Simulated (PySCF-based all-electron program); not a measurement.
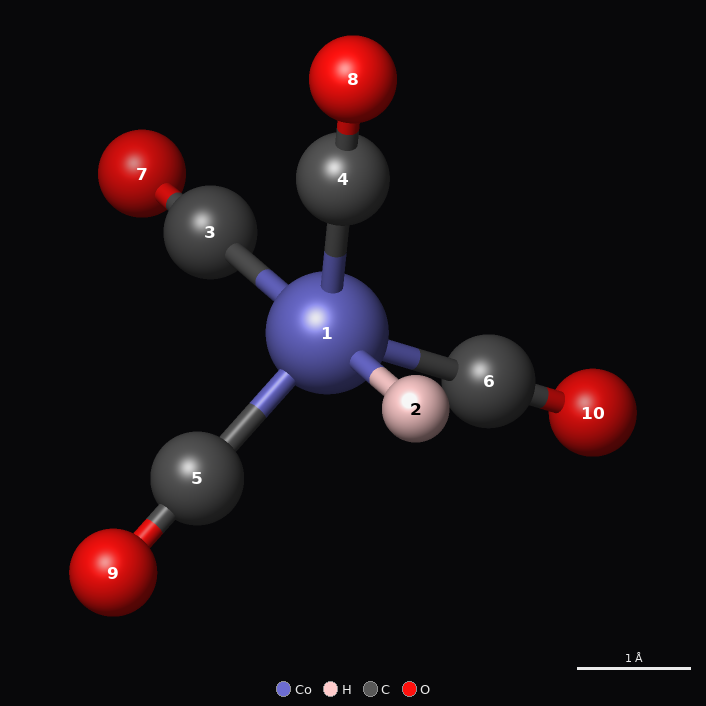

The picture comes from a calculation with PySCF-based all-electron program.

The view is orthographic, and the bar gives the scale. The species is neutral and a spin singlet. Geometry: a fixed input geometry, not necessarily a minimum.

Reconstruct the coordinates (Å) as seen: x to the right, y up, z towards the viewer, origin at the mean of the atomic positions.

```xyz
10
C4HCoO4
Co   0.08  -0.07   0.11
H    0.87  -0.74   1.17
C   -0.96   0.82  -1.30
C    0.22   1.30   1.24
C   -1.08  -1.36   0.51
C    1.51  -0.50  -0.86
O   -1.57   1.35  -2.12
O    0.31   2.18   1.97
O   -1.82  -2.20   0.76
O    2.44  -0.78  -1.48
```
